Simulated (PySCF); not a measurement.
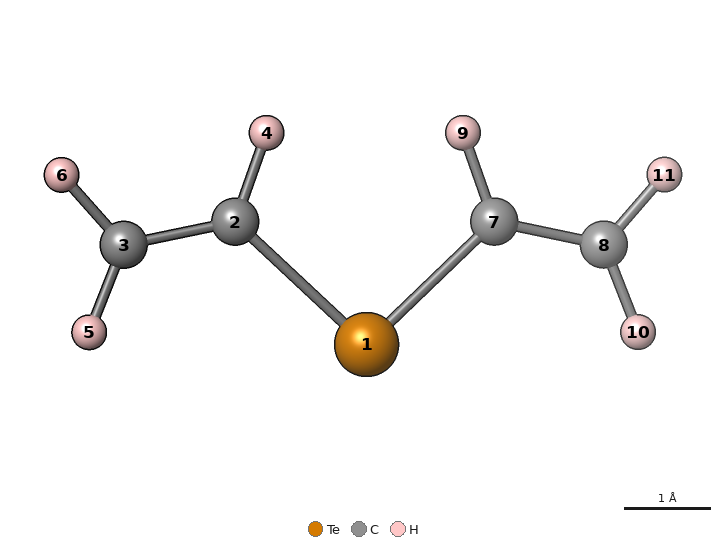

Orthographic view. Distant atoms are faded towards the background colour. The geometry was computed by an optimisation with PBE0-D3(BJ)/def2-SVP. No frequency run is at hand to confirm it as a minimum.

Give the geometry as a Z-matrix, atoms in numerical order, with these reference atoms: 2 to 1; 3 to 2, 1; 4 to 2, 3, 1; 5 to 3, 2, 4; 6 to 3, 5, 2; 7 to 1, 2, 4; 8 to 7, 1, 2; 9 to 7, 8, 1; 10 to 8, 7, 9; 11 to 8, 10, 7.

```
Te 
C    1   2.102
C    2   1.333   1   125.5
H    2   1.096   3   121.0   1  -178.9
H    3   1.094   2   123.0   4   179.9
H    3   1.094   5   116.7   2   180.0
C    1   2.103   2    94.1   4    -8.4
C    7   1.333   1   125.6   2  -177.8
H    7   1.096   8   121.0   1   179.6
H    8   1.094   7   123.0   9  -179.9
H    8   1.094  10   116.7   7   180.0
```

The PBE0-D3(BJ)/def2-SVP geometry optimisation behind this (11 atoms in its input) needed 26 s of wall time on one thread (processor not recorded).
